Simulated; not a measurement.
# Calculations on GaPH6

### Relaxation

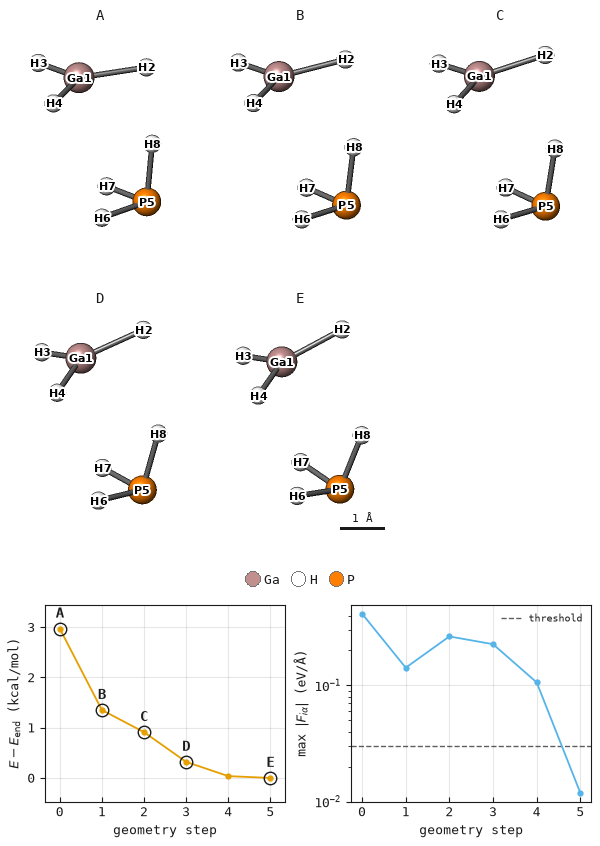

Frames of a relaxation of GaPH6, marked on the history of the run. A ball-and-stick model, seen from a free direction.

The run was meant to prepare an end point of a later path (reaction) calculation, from a guessed geometry; whether the relaxed structure still is that end point isn't judged here.

Method: RKS B3LYP-D4/def2-SVP. Set-up: no spin polarisation; force threshold 0.03 eV/Å; at most 50 steps.

Q: What happens along the run?

A: H2 moves most after the best rigid fit: 0.52 Å. By element the largest moves are H 0.52 Å, P 0.19 Å, Ga 0.08 Å. Some distances before and after: Ga1–P5 3.487 → 3.455 Å, Ga1–H2 1.571 → 1.575 Å. After 5 geometry steps the energy has fallen by 2.97 kcal/mol. Largest force component: 0.41 eV/Å at the start, 0.012 eV/Å at the end. From step 0 to 1: H2 moves most (0.19 Å), energy −1.62 kcal/mol. From step 1 to 2: H2 moves most (0.11 Å), energy −0.44 kcal/mol. From step 2 to 3: H2 moves most (0.20 Å), energy −0.59 kcal/mol. From step 3 to 5: H7 moves most (0.15 Å), energy −0.32 kcal/mol.

| step | E − E(0), kcal/mol | largest force component, eV/Å |
| --- | --- | --- |
| 0 | 0.00 | 0.4146 |
| 1 | -1.62 | 0.1421 |
| 2 | -2.06 | 0.2642 |
| 3 | -2.65 | 0.2265 |
| 4 | -2.93 | 0.1062 |
| 5 | -2.97 | 0.0119 |

### Relaxation

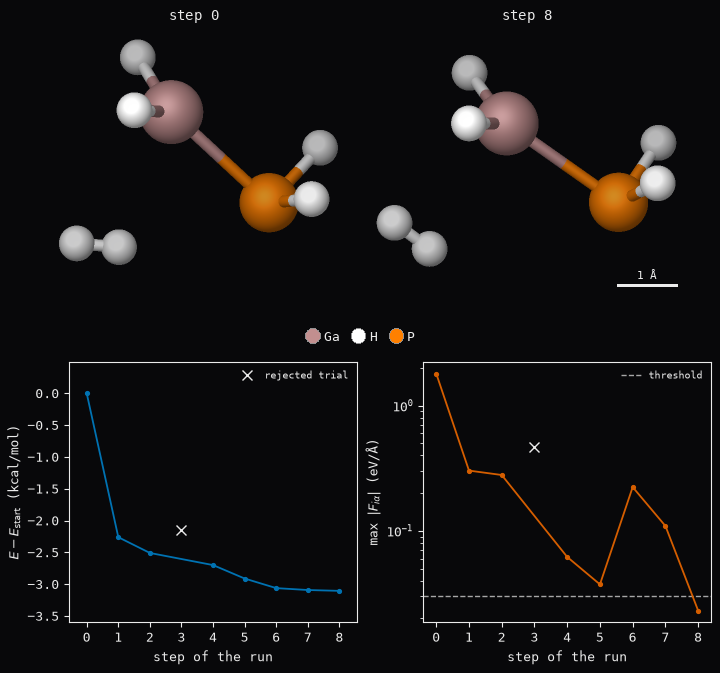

First and last geometry of a relaxation of GaPH₆, with the history of the run. Style: ball-and-stick. Shown face on.

The run was meant to prepare an end point of a later path (reaction) calculation, from a guessed geometry; whether the relaxed structure still is that end point isn't judged here.

Computed with an electronic-structure code, RKS B3LYP-D4/def2-SVP.

The input:
```yaml
crystal:
  periodic: [false, false, false]
  atoms:
    - { symbol: Ga, position_ang: [0.080326, -0.614262, -0.303598] }
    - { symbol: H, position_ang: [-0.022898, 0.308589, 2.305233] }
    - { symbol: H, position_ang: [1.395805, 0.227791, -0.490867] }
    - { symbol: H, position_ang: [-1.317005, -0.052532, -0.760938] }
    - { symbol: P, position_ang: [0.131932, -2.630431, 0.806897] }
    - { symbol: H, position_ang: [-0.666983, -3.350608, -0.135729] }
    - { symbol: H, position_ang: [1.379382, -3.094216, 0.284082] }
    - { symbol: H, position_ang: [-0.031258, -0.403531, 2.198321] }
basis:
  gaussian: { orbitals: def2-SVP }
hamiltonian:
  xc: b3lyp
  dispersion: d4
relax:
  f_tol: 0.03
  max_steps: 50
output:
  orbitals: {}
```

Launched with:
```bash
dft run input.yaml --threads 1 --pin off --max-ram 2048MiB --backend cpu --events-out ev --progress --plain --runs-dir out
```

Q: What do the curves and the structures tell?

A: It converged. The energy falls by 3.10 kcal/mol in 7 accepted moves (8 points after the start). The largest force component goes from 1.8 to 0.023 eV/Å. The line search rejected the trial step at point 3 of the run, counted from 0. H2 moves most after the best rigid fit: 0.43 Å. Largest moves by element: H 0.43 Å, P 0.29 Å, Ga 0.19 Å. Near-neighbour distances that change, for instance: H2–H8 0.720 → 0.763 Å, Ga1–P5 2.302 → 2.342 Å. Bond angles that change, for instance: Ga1–P5–H7 97.3° → 94.6°.

| step | E − E(0), kcal/mol | largest force component, eV/Å | note |
| --- | --- | --- | --- |
| 0 | 0.00 | 1.8027 |  |
| 1 | -2.26 | 0.3028 |  |
| 2 | -2.51 | 0.2792 |  |
| 3 | -2.15 | 0.4655 | rejected |
| 4 | -2.70 | 0.0619 |  |
| 5 | -2.91 | 0.0374 |  |
| 6 | -3.06 | 0.2236 |  |
| 7 | -3.09 | 0.1094 |  |
| 8 | -3.10 | 0.0231 |  |

Limits of the set-up: the start holds two separate molecules, 2.5 Å apart at their closest, whose relative position is a soft coordinate.

### Path

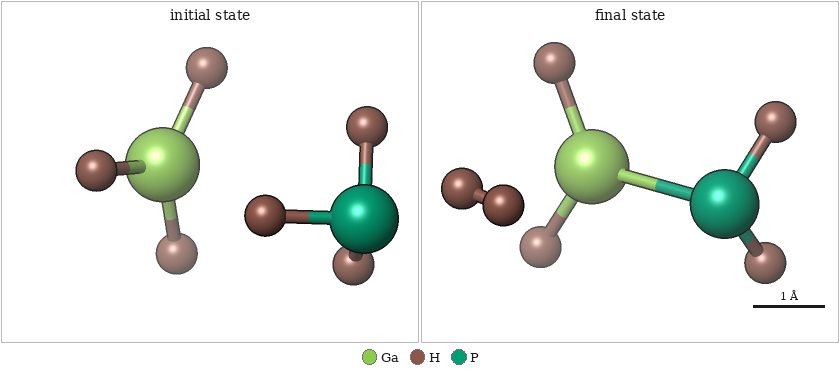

The two relaxed end points of a path for GaPH$_{6}$, made up at the start of GaH3 and PH3. A ball-and-stick model, seen at a tilt.

The calculation used RKS B3LYP-D4/def2-SVP.

Run with 9 movable images; climbing image; force threshold 0.05 eV/Å; iteration limit 60.

Start:
```xyz
8

Ga    0.0201    0.1718    0.0771
H    -0.0776    0.8061    1.5158
H     1.4260    0.0002   -0.6078
H    -1.2953   -0.1677   -0.7169
P     0.1946   -3.0834    1.2213
H    -0.6598   -2.8634    0.0987
H     1.3770   -2.6865    0.5271
H    -0.0357   -1.7862    1.7881
```

End:
```xyz
8

Ga    0.1256   -0.7221   -0.1505
H    -0.1815    0.6903    1.9682
H     1.4317    0.1406   -0.3060
H    -1.2817   -0.1609   -0.5756
P     0.2565   -2.8699    0.7750
H    -0.6394   -3.4589   -0.1690
H     1.4442   -3.2286    0.0671
H    -0.2060    0.0003    2.2942
```

Question: Predict the minimum-energy path and its barrier.

Answer: Forward barrier 1.09 eV, backward barrier 1.26 eV, with image 4 at the top; the reaction energy is −0.17 eV. Breaking: Ga1–H2 (1.58 → 1.73 at the top → 2.56 Å), P5–H8 (1.43 → 1.81 at the top → 3.28 Å). Forming: Ga1–P5 (3.45 → 2.70 at the top → 2.34 Å), H2–H8 (2.61 → 1.10 at the top → 0.76 Å). The band converged in 8 iterations. The largest component of the band force went from 4.8 to 0.035 eV/Å. The climbing image converged on the top of the path. Its vibrational analysis gives one imaginary mode (1232i cm⁻¹), as a transition state must have.

Energies of the converged images:

```csv
image,path (Å),E (eV)
0,0.00,0.000
1,0.35,0.019
2,0.70,0.166
3,1.05,0.656
4,1.40,1.093
5,1.70,0.763
6,2.00,0.296
7,2.31,0.019
8,2.61,-0.111
9,2.91,-0.157
10,3.21,-0.166
```

The geometry at the top of the path:

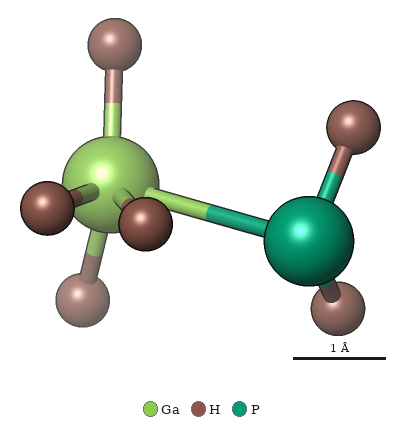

Limits of the set-up: the start holds two separate molecules, 2.6 Å apart at their closest, whose relative position is a soft coordinate.

The run took 3.5 min on 1 thread of Arm Neoverse V1 (shared host), peak memory 0.16 GiB.
